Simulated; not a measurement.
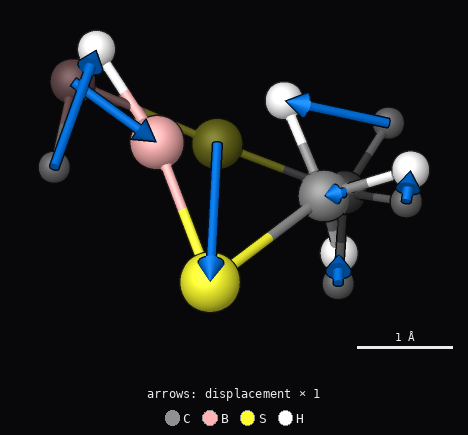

A relaxation of CH4BS (charge +1). The starting structure is drawn faded, the final one solid; blue arrows show the displacements, at their true length. The two geometries are superimposed by the best rigid fit.

Style: ball-and-stick. Shown at a tilt.

It is one of the separated reactants of a reaction.

These are results of RKS PBE-D4/def2-SVP, not measurements. Settings: force threshold 0.03 eV/Å; at most 250 steps.

### What did the optimiser do to the structure, and how much energy did it gain?

The S atom moves most after the best rigid fit: 1.72 Å. Largest moves by element: S 1.72 Å, H 1.65 Å, B 1.10 Å, C 0.25 Å. Among the contacts that change: B–H 3.642 → 1.697 Å, B–C 3.176 → 1.928 Å, C–S 1.478 → 1.895 Å, C–H 1.103 → 1.152 Å. Bond angles that change, for instance: C–S–B 177.0° → 65.0°, S–B–H 88.9° → 165.8°, H–C–H 110.0° → 115.8°. The energy falls by 105.4 kcal/mol in 24 accepted moves (25 points after the start). The largest force component goes from 11 to 0.02 eV/Å. The line search rejected the trial step at point 14 of the run. Cost: 23 s on 2 threads of Arm Neoverse V1, with other jobs on the host.
